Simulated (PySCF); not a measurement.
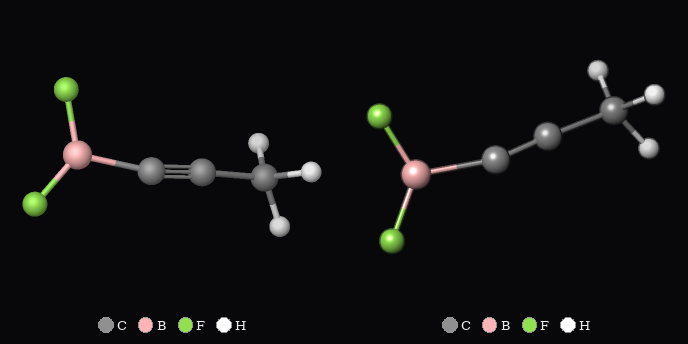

The same structure drawn twice, from different directions.

Geometry: a frame of a GFN2-xTB molecular-dynamics simulation, not a minimum.

Q: What is the molecular formula?

A: C3H3BF2, 9 atoms: 3 carbon, 3 hydrogen, 1 boron and 2 fluorine.

Q: Does it have rings?

A: It has no ring.

Cost: the PBE0/pcSseg-1 NMR shielding run behind this (9 atoms in its input) took 17 s of wall time on one thread (processor not recorded).
